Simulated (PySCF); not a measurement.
**Geometry relaxation of C8H16Br2O2Zn (part 2 of 2)**

C8H16Br2O2Zn (ZnBr2(THF)2); PBE0-D3(BJ)/def2-SVP geometry optimisation, gas phase (PySCF 2.14.0). It belongs to a series of runs on one base structure; here: donor: NH3 to THF.

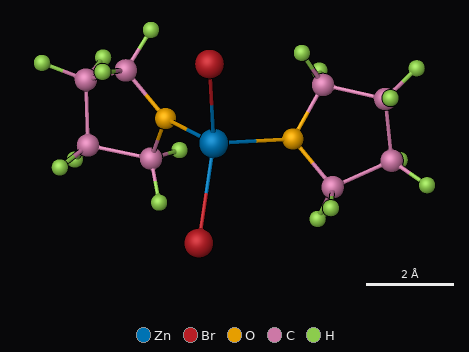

**Figure 1.** The geometry at step 10 of the log (ball-and-stick view, seen at a tilt).

## Trajectory as extended XYZ, continued
```
29
Properties=species:S:1:pos:R:3:forces:R:3 step=7 energy=-201098.15765
Zn    1.2841    0.0424    1.0315    0.0564  -0.1114  -0.0055
Br    0.6657   -0.3672    3.2453   -0.0070   0.0440  -0.0362
Br    3.2773    0.3175   -0.1421   -0.0028   0.1123  -0.0029
O     0.0688    1.5587    0.3055   -0.0506   0.0889  -0.0159
C     0.6048    2.7298   -0.3388    0.0320   0.0027   0.0044
C    -0.4966    3.7784   -0.2484    0.0406   0.0286  -0.0257
C    -1.2896    3.3351    0.9770    0.0419  -0.1065  -0.0440
C    -1.2268    1.8241    0.8558   -0.0273   0.0045   0.0590
H     0.8867    2.4630   -1.3663    0.0094   0.0020  -0.0336
H     1.5234    3.0236    0.1921   -0.0095   0.0026   0.0217
H    -0.0940    4.7968   -0.1524    0.0349  -0.0151  -0.0138
H    -1.1285    3.7607   -1.1505   -0.0208  -0.0464   0.0120
H    -0.7836    3.6558    1.9005   -0.0095   0.0144   0.0255
H    -2.3200    3.7175    0.9932    0.0165  -0.0046   0.0230
H    -1.2925    1.2907    1.8147   -0.0325  -0.0317   0.0118
H    -1.9938    1.4349    0.1636   -0.0044  -0.0098   0.0071
O     0.3732   -1.5206    0.0029   -0.1670  -0.0267  -0.0090
C    -0.1810   -2.6559    0.6887    0.0226  -0.0520   0.1035
C    -0.3779   -3.7186   -0.3826    0.0357   0.0048  -0.0165
C     0.6621   -3.3302   -1.4306   -0.0004   0.0596   0.0643
C     0.5923   -1.8166   -1.3790    0.0439   0.0129  -0.0783
H    -1.1058   -2.3478    1.1963   -0.0290   0.0054  -0.0199
H     0.5324   -2.9653    1.4682    0.0204   0.0028  -0.0158
H    -0.2383   -4.7342    0.0131   -0.0030  -0.0033   0.0099
H    -1.3915   -3.6638   -0.8088   -0.0204   0.0232  -0.0169
H     1.6642   -3.6679   -1.1218    0.0121  -0.0015  -0.0271
H     0.4512   -3.7336   -2.4304    0.0132  -0.0029  -0.0110
H     1.5116   -1.2988   -1.6888    0.0117  -0.0146   0.0194
H    -0.2570   -1.4305   -1.9707   -0.0073   0.0179   0.0102
29
Properties=species:S:1:pos:R:3:forces:R:3 step=8 energy=-201098.16491
Zn    1.2908    0.0423    1.0325    0.0331  -0.0597  -0.0205
Br    0.6624   -0.3632    3.2397   -0.0032   0.0201   0.0207
Br    3.2763    0.4072   -0.1314   -0.0254  -0.0094  -0.0069
O     0.0464    1.5373    0.3095    0.1064   0.0265  -0.0815
C     0.6012    2.7013   -0.3349   -0.0963   0.0150  -0.0312
C    -0.4924    3.7567   -0.2491    0.0075   0.0451  -0.0119
C    -1.2865    3.3229    0.9805    0.0252  -0.0118   0.0072
C    -1.2449    1.8131    0.8628    0.0400  -0.0014   0.0056
H     0.8844    2.4336   -1.3640   -0.0004  -0.0041   0.0510
H     1.5184    2.9917    0.1999   -0.0048  -0.0236   0.0225
H    -0.0793    4.7722   -0.1605   -0.0021  -0.0235  -0.0111
H    -1.1292    3.7358   -1.1487    0.0057  -0.0277   0.0297
H    -0.7774    3.6417    1.9045   -0.0075  -0.0076  -0.0167
H    -2.3114    3.7157    0.9997   -0.0298   0.0311   0.0155
H    -1.3154    1.2779    1.8203   -0.0153  -0.0101   0.0199
H    -2.0158    1.4298    0.1715   -0.0107   0.0083   0.0048
O     0.3733   -1.5090    0.0009   -0.1402  -0.0122   0.0894
C    -0.1801   -2.6477    0.6859    0.0022  -0.0065   0.0353
C    -0.3747   -3.7029   -0.3926    0.0059  -0.0269  -0.0295
C     0.6706   -3.3107   -1.4350   -0.0237   0.0024   0.0072
C     0.6021   -1.7984   -1.3807   -0.0099   0.0094  -0.0169
H    -1.1093   -2.3423    1.1909    0.0418  -0.0016  -0.0308
H     0.5343   -2.9603    1.4641   -0.0034   0.0220  -0.0264
H    -0.2392   -4.7215   -0.0006   -0.0098   0.0232  -0.0156
H    -1.3883   -3.6411   -0.8222    0.0343   0.0107   0.0006
H     1.6715   -3.6515   -1.1258    0.0078   0.0048  -0.0139
H     0.4646   -3.7097   -2.4384    0.0072  -0.0050   0.0117
H     1.5256   -1.2829   -1.6778    0.0357   0.0163  -0.0140
H    -0.2432   -1.4045   -1.9744    0.0297  -0.0037   0.0059
29
Properties=species:S:1:pos:R:3:forces:R:3 step=9 energy=-201098.16883
Zn    1.2862    0.0316    1.0350    0.0322  -0.0154  -0.0185
Br    0.6729   -0.3352    3.2515   -0.0107   0.0052   0.0263
Br    3.2628    0.3940   -0.1437    0.0030  -0.0071   0.0019
O     0.0479    1.5339    0.3079    0.0267  -0.0106  -0.0403
C     0.5984    2.6994   -0.3342   -0.0363  -0.0086  -0.0269
C    -0.4952    3.7531   -0.2459    0.0070   0.0169   0.0038
C    -1.2815    3.3192    0.9886   -0.0153   0.0303   0.0241
C    -1.2406    1.8097    0.8692    0.0137  -0.0219   0.0021
H     0.8828    2.4321   -1.3628    0.0029   0.0071   0.0380
H     1.5147    2.9881    0.2030    0.0033  -0.0025   0.0074
H    -0.0805    4.7678   -0.1627   -0.0137  -0.0038  -0.0121
H    -1.1377    3.7260   -1.1408    0.0038  -0.0116   0.0136
H    -0.7687    3.6387    1.9102    0.0074  -0.0137  -0.0163
H    -2.3068    3.7142    1.0151    0.0034   0.0039   0.0056
H    -1.3101    1.2714    1.8260    0.0054   0.0107   0.0001
H    -2.0163    1.4298    0.1810   -0.0009   0.0037   0.0008
O     0.3591   -1.5096    0.0059   -0.1266   0.0169   0.0584
C    -0.1890   -2.6564    0.6804    0.0147   0.0051  -0.0100
C    -0.3727   -3.7030   -0.4089    0.0000  -0.0225  -0.0039
C     0.6766   -3.2978   -1.4411   -0.0056  -0.0197  -0.0084
C     0.6005   -1.7872   -1.3769    0.0324   0.0286  -0.0137
H    -1.1216   -2.3586    1.1827    0.0300  -0.0120  -0.0145
H     0.5267   -2.9695    1.4565   -0.0051   0.0052  -0.0024
H    -0.2366   -4.7241   -0.0250   -0.0109   0.0087  -0.0135
H    -1.3833   -3.6394   -0.8448    0.0257   0.0050   0.0034
H     1.6783   -3.6357   -1.1305   -0.0004   0.0070  -0.0020
H     0.4802   -3.6915   -2.4484   -0.0042  -0.0032   0.0051
H     1.5264   -1.2668   -1.6611    0.0006   0.0048  -0.0111
H    -0.2402   -1.3902   -1.9742    0.0173  -0.0066   0.0032
29
Properties=species:S:1:pos:R:3:forces:R:3 step=10 energy=-201098.17272
Zn    1.2719    0.0182    1.0529    0.0523   0.0352  -0.0062
Br    0.6589   -0.3121    3.2752   -0.0146  -0.0012   0.0148
Br    3.2592    0.3704   -0.1123    0.0114   0.0003  -0.0024
O     0.0451    1.5171    0.2906   -0.0472  -0.0408   0.0234
C     0.5917    2.6885   -0.3408    0.0400  -0.0260  -0.0072
C    -0.5021    3.7392   -0.2430    0.0068  -0.0148   0.0189
C    -1.2700    3.3032    1.0021   -0.0226   0.0417   0.0242
C    -1.2341    1.7940    0.8745   -0.0270  -0.0056  -0.0140
H     0.8784    2.4277   -1.3696    0.0048   0.0144   0.0057
H     1.5072    2.9735    0.2004    0.0029   0.0130  -0.0051
H    -0.0880    4.7542   -0.1696   -0.0181   0.0167  -0.0084
H    -1.1566    3.7034   -1.1282   -0.0038   0.0049  -0.0067
H    -0.7416    3.6177    1.9162    0.0180  -0.0154  -0.0064
H    -2.2933    3.7028    1.0482    0.0130  -0.0140  -0.0024
H    -1.2930    1.2510    1.8296    0.0128   0.0163  -0.0051
H    -2.0221    1.4216    0.1960    0.0115  -0.0019   0.0019
O     0.3263   -1.4964    0.0151   -0.0755   0.0402  -0.0215
C    -0.2021   -2.6622    0.6705    0.0313   0.0027  -0.0594
C    -0.3636   -3.6937   -0.4372    0.0010  -0.0031   0.0230
C     0.6900   -3.2606   -1.4525    0.0150  -0.0220  -0.0178
C     0.5957   -1.7518   -1.3694    0.0271   0.0019   0.0121
H    -1.1407   -2.3858    1.1714    0.0035  -0.0209   0.0104
H     0.5177   -2.9737    1.4429   -0.0039  -0.0147   0.0157
H    -0.2218   -4.7194   -0.0694   -0.0066  -0.0078  -0.0053
H    -1.3696   -3.6311   -0.8820    0.0028  -0.0012  -0.0005
H     1.6936   -3.5900   -1.1387   -0.0026   0.0040   0.0093
H     0.5087   -3.6444   -2.4663   -0.0094   0.0037  -0.0006
H     1.5219   -1.2195   -1.6321   -0.0197  -0.0021   0.0082
H    -0.2381   -1.3542   -1.9743   -0.0032  -0.0037   0.0014
29
Properties=species:S:1:pos:R:3:forces:R:3 step=11 energy=-201098.17444
Zn    1.2710    0.0146    1.0592    0.0243   0.0340   0.0101
Br    0.6540   -0.2934    3.2854   -0.0081  -0.0040  -0.0055
Br    3.2616    0.3593   -0.1032    0.0022   0.0036   0.0048
O     0.0362    1.5042    0.2858   -0.0239  -0.0174   0.0155
C     0.5869    2.6772   -0.3395    0.0286   0.0012  -0.0002
C    -0.5055    3.7295   -0.2387    0.0161  -0.0239   0.0196
C    -1.2635    3.2966    1.0131   -0.0176   0.0278   0.0086
C    -1.2368    1.7877    0.8808   -0.0296  -0.0139   0.0068
H     0.8763    2.4206   -1.3682    0.0015   0.0072  -0.0050
H     1.5015    2.9602    0.2049   -0.0008   0.0080  -0.0041
H    -0.0918    4.7451   -0.1725   -0.0105   0.0151  -0.0081
H    -1.1671    3.6892   -1.1185   -0.0012   0.0071  -0.0103
H    -0.7231    3.6053    1.9221    0.0165  -0.0147  -0.0029
H    -2.2841    3.7010    1.0713    0.0091  -0.0100  -0.0048
H    -1.2902    1.2440    1.8354    0.0069   0.0066   0.0010
H    -2.0322    1.4204    0.2083    0.0105   0.0000  -0.0020
O     0.3051   -1.4867    0.0165   -0.0542  -0.0003  -0.0280
C    -0.2065   -2.6669    0.6601    0.0310   0.0069  -0.0457
C    -0.3553   -3.6896   -0.4571   -0.0005   0.0108   0.0239
C     0.6994   -3.2384   -1.4625    0.0224  -0.0138  -0.0216
C     0.5903   -1.7309   -1.3680    0.0241  -0.0014   0.0158
H    -1.1484   -2.4084    1.1636   -0.0047  -0.0139   0.0188
H     0.5172   -2.9786    1.4290    0.0010  -0.0083   0.0155
H    -0.2086   -4.7180   -0.0993   -0.0027  -0.0084   0.0017
H    -1.3594   -3.6289   -0.9061   -0.0042  -0.0032  -0.0025
H     1.7044   -3.5608   -1.1459   -0.0045   0.0039   0.0094
H     0.5271   -3.6161   -2.4800   -0.0074   0.0078  -0.0029
H     1.5148   -1.1893   -1.6167   -0.0132  -0.0016  -0.0059
H    -0.2405   -1.3348   -1.9773   -0.0112  -0.0050  -0.0019
29
Properties=species:S:1:pos:R:3:forces:R:3 step=12 energy=-201098.17609
Zn    1.2636    0.0117    1.0643    0.0080   0.0221   0.0030
Br    0.6253   -0.2914    3.2862    0.0024  -0.0071  -0.0049
Br    3.2644    0.3524   -0.0824   -0.0146  -0.0040  -0.0002
O     0.0310    1.4973    0.2821   -0.0022  -0.0091   0.0130
C     0.5850    2.6725   -0.3370    0.0147   0.0048   0.0082
C    -0.5072    3.7241   -0.2329    0.0028  -0.0080   0.0120
C    -1.2568    3.2919    1.0241   -0.0045   0.0015  -0.0104
C    -1.2373    1.7831    0.8873   -0.0183   0.0106   0.0035
H     0.8762    2.4207   -1.3660    0.0000  -0.0019  -0.0134
H     1.4985    2.9543    0.2098   -0.0005   0.0009   0.0026
H    -0.0962    4.7414   -0.1731   -0.0017   0.0069   0.0001
H    -1.1739    3.6805   -1.1089   -0.0011   0.0031  -0.0058
H    -0.7040    3.5929    1.9282    0.0046  -0.0007   0.0047
H    -2.2750    3.6997    1.0929    0.0045   0.0008   0.0012
H    -1.2846    1.2387    1.8419   -0.0006  -0.0009  -0.0043
H    -2.0378    1.4198    0.2193    0.0041  -0.0019  -0.0016
O     0.2816   -1.4790    0.0109   -0.0070   0.0138  -0.0228
C    -0.2050   -2.6715    0.6502    0.0159  -0.0037  -0.0168
C    -0.3442   -3.6891   -0.4716    0.0039  -0.0014   0.0101
C     0.7066   -3.2216   -1.4739    0.0103  -0.0026  -0.0078
C     0.5792   -1.7157   -1.3731    0.0026  -0.0089   0.0168
H    -1.1477   -2.4327    1.1616   -0.0094  -0.0041   0.0155
H     0.5268   -2.9775    1.4143    0.0079  -0.0042   0.0007
H    -0.1884   -4.7184   -0.1201    0.0014  -0.0074   0.0040
H    -1.3487   -3.6352   -0.9203   -0.0064  -0.0015  -0.0048
H     1.7144   -3.5335   -1.1562   -0.0006   0.0007   0.0021
H     0.5390   -3.5960   -2.4934    0.0001   0.0031  -0.0026
H     1.4983   -1.1630   -1.6162   -0.0051   0.0020   0.0009
H    -0.2531   -1.3276   -1.9852   -0.0113  -0.0028  -0.0031
29
Properties=species:S:1:pos:R:3:forces:R:3 step=13 energy=-201098.17637
Zn    1.2576    0.0110    1.0620   -0.0128  -0.0007   0.0072
Br    0.6152   -0.2956    3.2830    0.0083  -0.0089  -0.0091
Br    3.2581    0.3460   -0.0852   -0.0100  -0.0013  -0.0006
O     0.0268    1.4981    0.2859    0.0122   0.0066  -0.0024
C     0.5856    2.6729   -0.3308   -0.0068   0.0129   0.0080
C    -0.5054    3.7259   -0.2278   -0.0020   0.0048   0.0012
C    -1.2548    3.2957    1.0298    0.0046  -0.0168  -0.0177
C    -1.2411    1.7870    0.8912    0.0036   0.0110   0.0067
H     0.8786    2.4221   -1.3596   -0.0002  -0.0058  -0.0086
H     1.4982    2.9533    0.2185   -0.0020  -0.0052   0.0039
H    -0.0951    4.7439   -0.1700    0.0057  -0.0019   0.0037
H    -1.1724    3.6818   -1.1038    0.0012  -0.0011   0.0001
H    -0.6976    3.5918    1.9329   -0.0034   0.0062   0.0064
H    -2.2712    3.7066    1.1012   -0.0039   0.0101   0.0042
H    -1.2890    1.2423    1.8453   -0.0058  -0.0063  -0.0010
H    -2.0417    1.4257    0.2226   -0.0030   0.0013  -0.0029
O     0.2673   -1.4783    0.0046    0.0025   0.0054  -0.0071
C    -0.2002   -2.6781    0.6446    0.0018  -0.0116   0.0142
C    -0.3348   -3.6956   -0.4772    0.0066  -0.0023  -0.0022
C     0.7105   -3.2181   -1.4808   -0.0003   0.0058   0.0048
C     0.5681   -1.7133   -1.3788   -0.0016  -0.0063   0.0031
H    -1.1419   -2.4527    1.1643   -0.0044   0.0029   0.0058
H     0.5396   -2.9784    1.4036    0.0101   0.0021  -0.0082
H    -0.1705   -4.7242   -0.1272    0.0036  -0.0026   0.0040
H    -1.3408   -3.6492   -0.9240   -0.0027   0.0010  -0.0024
H     1.7212   -3.5207   -1.1630    0.0024   0.0009  -0.0044
H     0.5452   -3.5926   -2.5006    0.0038  -0.0010  -0.0022
H     1.4816   -1.1517   -1.6220    0.0003   0.0025  -0.0034
H    -0.2680   -1.3341   -1.9915   -0.0080  -0.0017  -0.0009
```

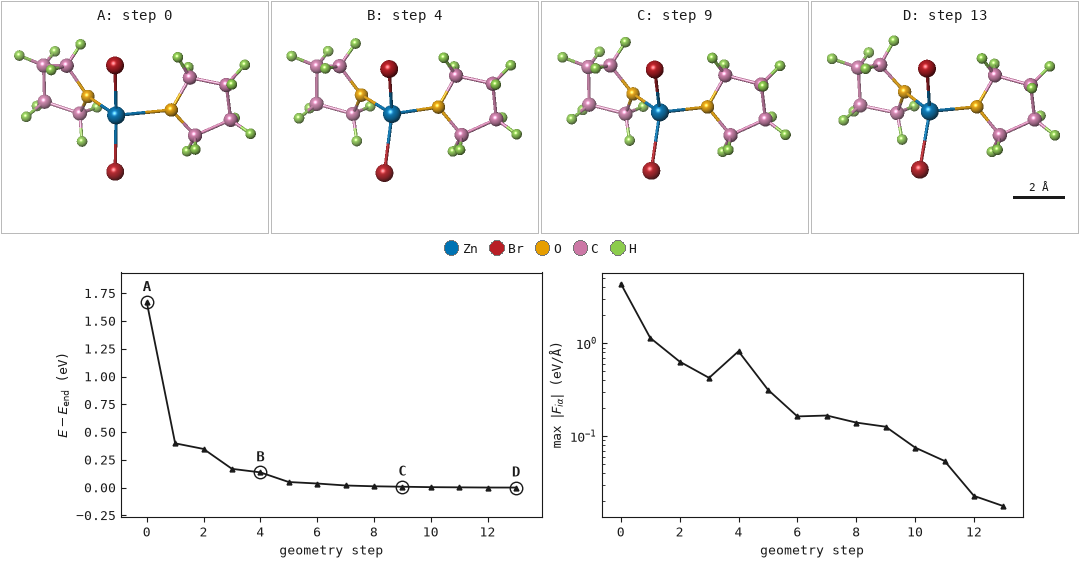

**Figure 2.** Frames of the relaxation (ball-and-stick view, seen at a tilt) above the curves, on which the letters mark them (steps are counted from 0).

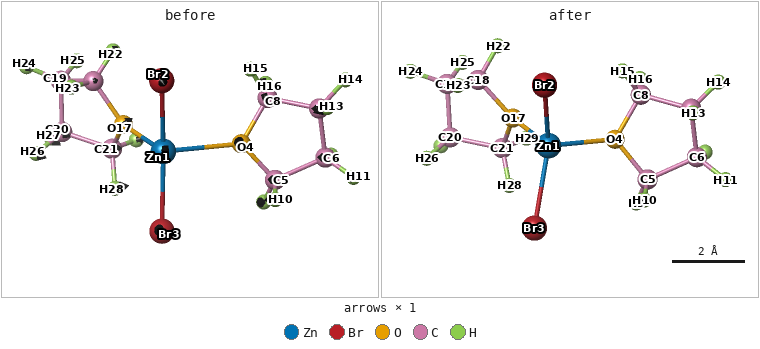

**Figure 3.** Before (left) and after (right) the relaxation, at one scale (ball-and-stick view, seen at a tilt). The black arrows give the displacements, at true length. The largest move after the best rigid fit is that of H13, 0.43 Å. By element the largest moves are H 0.43 Å, Br 0.40 Å, O 0.37 Å, C 0.31 Å, Zn 0.24 Å. Distances before and after: Zn1–O4 2.308 → 2.081 Å, Zn1–O17 2.208 → 2.078 Å, C5–H9 1.001 → 1.099 Å, C18–H22 1.007 → 1.099 Å. Among the angles that change: Br2–Zn1–Br3 160.5° → 136.4°, Br3–Zn1–O4 91.9° → 102.8°, Br2–Zn1–O4 96.4° → 106.6°. The energy falls by 1.670 eV in 13 geometry steps. Largest force component: 4.4 eV/Å at the start, 0.018 eV/Å at the end. (Atoms are counted from 1 in the order of the input.)

## Results in brief

- outcome: converged
- total energy: −7390.221734 hartree
- dipole moment: 7.13 D
- point group: C1
- hardware: 2 CPU threads, shared host
- wall time: 7.6 min (CPU time 18 min)
- peak memory: 3.6 GiB

Hardware used: 2 threads of AMD EPYC 9R45. The machine was shared with other jobs.
